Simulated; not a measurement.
Input of the run:

```
crystal:
  lattice:
    - [0.0, 2.7100395359, 2.7100395359]
    - [2.7100395359, 0.0, 2.7100395359]
    - [2.7100395359, 2.7100395359, 0.0]
  atoms:
    - { symbol: Gd, position: [0.5, 0.5, 0.5], spin: 7.86 }
    - { symbol: B, position: [0.0, 0.0, 0.0] }
basis:
  ecutwfc: 420
  ecutrho_ratio: 4
kpoints:
  mp_grid: { grid: [6, 6, 6] }
hamiltonian:
  xc: pbe
  hubbard: { sites: [{ species: Gd, l: f, u_eff: 6.0 }] }
scf:
  occupations: { method: gaussian, width: 0.05 }
  lower_state_search: "off"
output:
  forces: true
  stress: true
  eigenvalues: true
  populations: true
  hubbard: { sites: [{ species: Gd, l: f }] }
magnetization:
  spin_polarized: true
checkpoint:
  read: start.run
  write: ck
  compress: false
  write_wavefunctions: false
  write_every: 100000
```

Run as:
```bash
dft run input.yaml --threads 2 --pin off --max-ram 2662MiB --backend cpu --events-out ev --progress --plain --runs-dir out
```

How will the Gd f shell be filled?

Counting eigenvalues over 0.6 as filled, Gd has 7 filled f states (f⁷), 7 up and 0 down; the eigenvalues sum to 7.0.

The structure was built from a prototype or by substitution, so it need not be a known phase. The k mesh is coarse for this system. Spin-orbit coupling is left out, which matters for Gd. Open shells can settle in several states, and this one need not be the lowest.

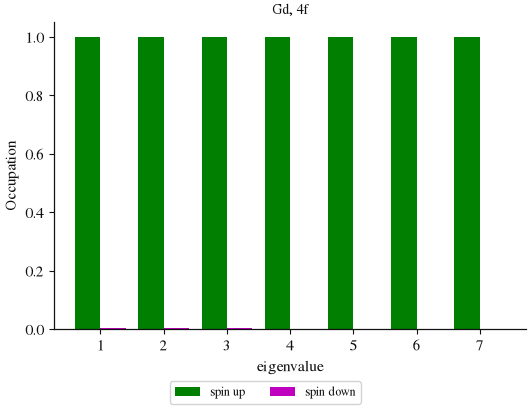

Eigenvalues of the local occupation matrix of the f shell (Löwdin-orthogonalised atomic projectors).

Timing: the PBE+U single point behind this (2 atoms in its input) needed 1.4 s of wall time on 2 threads of Arm Neoverse V2, with a peak memory of 0.31 GiB. The host was shared with other jobs. The program was a development build.
